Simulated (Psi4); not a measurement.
Run report: C2H5OSi (charge −1), interaction calculation (part 1 of 3)

- system: C2H5OSi, charge −1
- method: SAPT(DFT)/jun-cc-pVDZ, RHF (Psi4 1.11)

The geometry comes from this level: GFN2-xTB.

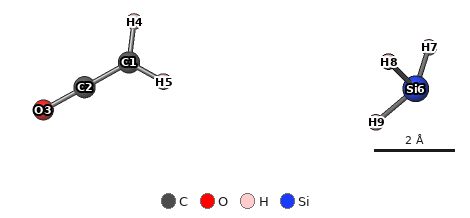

Figure 1. The structure (ball-and-stick view, seen on its broad side; atoms are numbered from 1 in the order of the input). Bond lengths as drawn: C–C 1.30 Å, C–H 1.08 Å, C–O 1.20 Å and H–Si 1.47 Å.

Input file (calc.inp):
```
memory 1600 MB

molecule m {
  0 1
  C     -1.837540    -0.387570     2.144080
  C     -1.945760    -0.761720     3.381100
  O     -2.050260    -1.100730     4.526920
  H     -2.666710    -0.443140     1.452570
  H     -0.908690    -0.019770     1.732770
  --
  -1 1
  Si     2.738210     0.784200    -3.460330
  H      1.912100     0.065930    -4.442180
  H      1.946130     1.951470    -3.051330
  H      2.812520    -0.088690    -2.283600
  symmetry c1
  no_reorient
  no_com
}

set {
  basis jun-cc-pVDZ
  scf_type df
  freeze_core true
  sapt_dft_functional b3lyp
  sapt_dft_grac_shift_a 0.17
  sapt_dft_grac_shift_b 0.2
}

e_tot = energy("sapt(dft)")
```

Machine: 1 thread of AMD EPYC (Zen 3), 24 GiB of memory available, shared host.

Command:
```bash
psi4 -n 1 calc.inp calc.out
```

Log:
```
Psi4 1.11 release

         ---------------------------------------------------------
                            SAPT(DFT) Procedure

         ---------------------------------------------------------

Warning! The default value of SAPT_DFT_EXCH_DISP_SCALE_SCHEME has changed from DISP to FIXED. Please be careful comparing results with earlier versions.

  ==> Algorithm <==

   SAPT DFT Functional            B3LYP
   Monomer A GRAC Shift        0.170000
   Monomer B GRAC Shift        0.200000
   Delta HF                        True
   JK Algorithm                      DF

   Required computations:
     HF   (Dimer)
     HF   (Monomer A)
     HF   (Monomer B)
     DFT  (Monomer A)
     DFT  (Monomer B)

   => Loading Basis Set <=

    Name: JUN-CC-PVDZ
    Role: ORBITAL
    Keyword: BASIS

         ---------------------------------------------------------
                         SAPT(DFT): delta HF Dimer
         ---------------------------------------------------------
                                   SCF
                              RHF Reference
                        1 Threads,   1525 MiB Core
         ---------------------------------------------------------

  ==> Geometry <==

    Molecular point group: c1
    Full point group: C1

    Geometry (in Angstrom), charge = -1, multiplicity = 1:

       Center              X                  Y                   Z               Mass
    ------------   -----------------  -----------------  -----------------  -----------------
         C           -1.837540000000    -0.387570000000     2.144080000000    12.000000000000
         C           -1.945760000000    -0.761720000000     3.381100000000    12.000000000000
         O           -2.050260000000    -1.100730000000     4.526920000000    15.994914619570
         H           -2.666710000000    -0.443140000000     1.452570000000     1.007825032230
         H           -0.908690000000    -0.019770000000     1.732770000000     1.007825032230
         SI           2.738210000000     0.784200000000    -3.460330000000    27.976926534650
         H            1.912100000000     0.065930000000    -4.442180000000     1.007825032230
         H            1.946130000000     1.951470000000    -3.051330000000     1.007825032230
         H            2.812520000000    -0.088690000000    -2.283600000000     1.007825032230

  Running in c1 symmetry.

  Rotational constants: A =      0.71574  B =      0.01287  C =      0.01270 [cm^-1]
  Rotational constants: A =  21457.25170  B =    385.77771  C =    380.65087 [MHz]
  Nuclear repulsion =   97.886861690891294

  Charge       = -1
  Multiplicity = 1
  Electrons    = 40
  Nalpha       = 20
  Nbeta        = 20

  ==> Algorithm <==

  SCF Algorithm Type is DF.
  DIIS enabled.
  MOM disabled.
  Fractional occupation disabled.
  Guess Type is SAD.
  Energy threshold   = 1.00e-08
  Density threshold  = 1.00e-08
  Integral threshold = 1.00e-12

  ==> Primary Basis <==

  Basis Set: JUN-CC-PVDZ
    Blend: JUN-CC-PVDZ
    Number of shells: 49
    Number of basis functions: 101
    Number of Cartesian functions: 105
    Spherical Harmonics?: true
    Max angular momentum: 2

   => Loading Basis Set <=

    Name: (JUN-CC-PVDZ AUX)
    Role: JKFIT
    Keyword: DF_BASIS_SCF

  ==> Integral Setup <==

  DFHelper Memory: AOs need 0.031 GiB; user supplied 1.118 GiB.
  SCF_SUBTYPE=INCORE selected. In-core MEM_DF algorithm will be used.
  Using in-core AOs.

  ==> MemDFJK: Density-Fitted J/K Matrices <==

    J tasked:                   Yes
    K tasked:                   Yes
    wK tasked:                   No
    Memory [MiB]:              1144
    Algorithm:                 Core
    Schwarz Cutoff:           1E-12
    Mask sparsity (%):      21.7234
    Fitting Condition:        1E-10

   => Auxiliary Basis Set <=

  Basis Set: (JUN-CC-PVDZ AUX)
    Blend: JUN-CC-PVDZ-JKFIT
    Number of shells: 165
    Number of basis functions: 473
    Number of Cartesian functions: 538
    Spherical Harmonics?: true
    Max angular momentum: 3

  Minimum eigenvalue in the overlap matrix is 2.1430681011E-04.
  Reciprocal condition number of the overlap matrix is 3.4016249010E-05.
    Using symmetric orthogonalization.

  ==> Pre-Iterations <==

  SCF Guess: Superposition of Atomic Densities via on-the-fly atomic UHF (no occupation information).

   -------------------------
    Irrep   Nso     Nmo
   -------------------------
     A        101     101
   -------------------------
    Total     101     101
   -------------------------

  ==> Iterations <==

                           Total Energy        Delta E     RMS |[F,P]|

   @DF-RHF iter SAD:  -440.89965634576419   -4.40900e+02   0.00000e+00
   @DF-RHF iter   1:  -442.23156958966712   -1.33191e+00   4.47829e-03 ADIIS/DIIS
   @DF-RHF iter   2:  -442.33825043683237   -1.06681e-01   2.38874e-03 ADIIS/DIIS
   @DF-RHF iter   3:  -442.36166313480976   -2.34127e-02   6.44552e-04 ADIIS/DIIS
   @DF-RHF iter   4:  -442.36435577374340   -2.69264e-03   2.07964e-04 ADIIS/DIIS
   @DF-RHF iter   5:  -442.36506272110375   -7.06947e-04   7.70071e-05 DIIS
   @DF-RHF iter   6:  -442.36513398826207   -7.12672e-05   2.86337e-05 DIIS
   @DF-RHF iter   7:  -442.36515547287524   -2.14846e-05   1.21322e-05 DIIS
   @DF-RHF iter   8:  -442.36515843128353   -2.95841e-06   3.19403e-06 DIIS
   @DF-RHF iter   9:  -442.36515863727868   -2.05995e-07   8.60839e-07 DIIS
   @DF-RHF iter  10:  -442.36515865467265   -1.73940e-08   2.86150e-07 DIIS
   @DF-RHF iter  11:  -442.36515865628115   -1.60850e-09   6.61391e-08 DIIS
   @DF-RHF iter  12:  -442.36515865636773   -8.65725e-11   1.38246e-08 DIIS
   @DF-RHF iter  13:  -442.36515865637261   -4.88853e-12   2.70354e-09 DIIS
  Energy and wave function converged.

  ==> Post-Iterations <==

    Orbital Energies [Eh]
    ---------------------

    Doubly Occupied:

       1A    -68.531631     2A    -20.572031     3A    -11.335428
       4A    -11.190026     5A     -5.881301     6A     -3.986724
       7A     -3.986702     8A     -3.985422     9A     -1.388339
      10A     -1.000410    11A     -0.694777    12A     -0.621325
      13A     -0.582897    14A     -0.566425    15A     -0.484482
      16A     -0.484414    17A     -0.310145    18A     -0.261900
      19A     -0.260721    20A     -0.042047

    Virtual:

      21A      0.131162    22A      0.141766    23A      0.158684
      24A      0.170368    25A      0.171044    26A      0.188599
      27A      0.196872    28A      0.201883    29A      0.206534
      30A      0.209323    31A      0.233048    32A      0.251917
      33A      0.291112    34A      0.315156    35A      0.348072
      36A      0.358878    37A      0.374153    38A      0.375236
      39A      0.380821    40A      0.383968    41A      0.404737
      42A      0.450382    43A      0.464746    44A      0.571442
      45A      0.687671    46A      0.691232    47A      0.692127
      48A      0.747461    49A      0.753493    50A      0.755110
      51A      0.787063    52A      0.827352    53A      0.830972
      54A      0.841388    55A      0.844269    56A      0.881585
      57A      0.885076    58A      0.916868    59A      0.950789
      60A      0.992199    61A      1.036889    62A      1.096355
      63A      1.182666    64A      1.184290    65A      1.247186
      66A      1.296392    67A      1.384631    68A      1.386000
      69A      1.392681    70A      1.402967    71A      1.450666
      72A      1.520424    73A      1.524861    74A      1.603265
      75A      1.704722    76A      1.724703    77A      1.795198
      78A      1.795399    79A      1.808570    80A      1.904088
      81A      1.945786    82A      2.039588    83A      2.115629
      84A      2.116191    85A      2.148765    86A      2.217870
      87A      2.236800    88A      2.403350    89A      2.433787
      90A      2.490431    91A      2.492592    92A      2.494182
      93A      2.698868    94A      2.908182    95A      2.969556
      96A      3.030582    97A      3.057068    98A      3.225853
      99A      3.640646   100A      3.814757   101A      4.124453

    Final Occupation by Irrep:
              A
    DOCC [    20 ]
    NA   [    20 ]
    NB   [    20 ]

  @DF-RHF Final Energy:  -442.36515865637261

   => Energetics <=

    Nuclear Repulsion Energy =             97.8868616908912941
    One-Electron Energy =                -808.1697457720529201
    Two-Electron Energy =                 267.9177254247890687
    Total Energy =                       -442.3651586563726141

Computation Completed

Properties will be evaluated at   0.000000,   0.000000,   0.000000 [a0]

Properties computed using the SCF density matrix

 Multipole Moments:

 ------------------------------------------------------------------------------------
     Multipole            Electronic (a.u.)      Nuclear  (a.u.)        Total (a.u.)
 ------------------------------------------------------------------------------------

 L = 1.  Multiply by 2.5417464519 to convert [e a0] to [Debye]
 Dipole X            :         -9.8891258            4.4000572           -5.4890686
 Dipole Y            :          4.8343451           -6.1548002           -1.3204551
 Dipole Z            :        -21.3668624           27.0798699            5.7130075
 Magnitude           :                                                    8.0319319

 ------------------------------------------------------------------------------------

	total time  =          2 seconds =       0.03 minutes

   => Loading Basis Set <=

    Name: JUN-CC-PVDZ
    Role: ORBITAL
    Keyword: BASIS

         ---------------------------------------------------------
                       SAPT(DFT): delta HF Monomer A
         ---------------------------------------------------------
                                   SCF
                              RHF Reference
                        1 Threads,   1525 MiB Core
         ---------------------------------------------------------

  ==> Geometry <==

    Molecular point group: c1
    Full point group: C1

    Geometry (in Angstrom), charge = 0, multiplicity = 1:

       Center              X                  Y                   Z               Mass
    ------------   -----------------  -----------------  -----------------  -----------------
         C           -1.837540000000    -0.387570000000     2.144080000000    12.000000000000
         C           -1.945760000000    -0.761720000000     3.381100000000    12.000000000000
         O           -2.050260000000    -1.100730000000     4.526920000000    15.994914619570
         H           -2.666710000000    -0.443140000000     1.452570000000     1.007825032230
         H           -0.908690000000    -0.019770000000     1.732770000000     1.007825032230
      Gh(SI)          2.738210000000     0.784200000000    -3.460330000000    27.976926534650
      Gh(H)           1.912100000000     0.065930000000    -4.442180000000     1.007825032230
      Gh(H)           1.946130000000     1.951470000000    -3.051330000000     1.007825032230
      Gh(H)           2.812520000000    -0.088690000000    -2.283600000000     1.007825032230

  Running in c1 symmetry.

  Rotational constants: A =      0.71574  B =      0.01287  C =      0.01270 [cm^-1]
  Rotational constants: A =  21457.25170  B =    385.77771  C =    380.65087 [MHz]
  Nuclear repulsion =   57.894890409721604

  Charge       = 0
  Multiplicity = 1
  Electrons    = 22
  Nalpha       = 11
  Nbeta        = 11

   => Loading Basis Set <=

    Name: (JUN-CC-PVDZ AUX)
    Role: JKFIT
    Keyword: DF_BASIS_SCF

  Using user-supplied JK object.

Re-using passed JK object instead of rebuilding
  ==> Integral Setup <==

  Minimum eigenvalue in the overlap matrix is 2.1430681011E-04.
  Reciprocal condition number of the overlap matrix is 3.4016249010E-05.
    Using symmetric orthogonalization.

  ==> Iterations <==

                           Total Energy        Delta E     RMS |[F,P]|

   @DF-RHF iter SAD:  -150.79674288922286   -1.50797e+02   0.00000e+00
   @DF-RHF iter   1:  -151.65690774369949   -8.60165e-01   4.00406e-03 ADIIS/DIIS
   @DF-RHF iter   2:  -151.71476598008161   -5.78582e-02   2.35382e-03 ADIIS/DIIS
   @DF-RHF iter   3:  -151.73572991778713   -2.09639e-02   5.53875e-04 ADIIS/DIIS
   @DF-RHF iter   4:  -151.73751066174296   -1.78074e-03   1.75723e-04 ADIIS/DIIS
   @DF-RHF iter   5:  -151.73794062396746   -4.29962e-04   6.51640e-05 DIIS
   @DF-RHF iter   6:  -151.73799328458517   -5.26606e-05   2.66293e-05 DIIS
   @DF-RHF iter   7:  -151.73801123180712   -1.79472e-05   1.15431e-05 DIIS
   @DF-RHF iter   8:  -151.73801383282353   -2.60102e-06   2.63656e-06 DIIS
   @DF-RHF iter   9:  -151.73801396489591   -1.32072e-07   5.70513e-07 DIIS
   @DF-RHF iter  10:  -151.73801397086959   -5.97367e-09   2.01692e-07 DIIS
   @DF-RHF iter  11:  -151.73801397141338   -5.43793e-10   1.72358e-08 DIIS
   @DF-RHF iter  12:  -151.73801397141827   -4.88853e-12   2.95878e-09 DIIS
  Energy and wave function converged.

  ==> Post-Iterations <==

    Final Occupation by Irrep:
              A
    DOCC [    11 ]
    NA   [    11 ]
    NB   [    11 ]

  @DF-RHF Final Energy:  -151.73801397141827

   => Energetics <=

    Nuclear Repulsion Energy =             57.8948904097216044
    One-Electron Energy =                -320.3353630269904215
    Two-Electron Energy =                 110.7024586458505695
    Total Energy =                       -151.7380139714182405

Computation Completed
```

Cost: the Psi4 run behind this (9 atoms in its input) needed 42 s on one thread of AMD EPYC 7B13 (Zen 3). The machine was shared with other jobs.
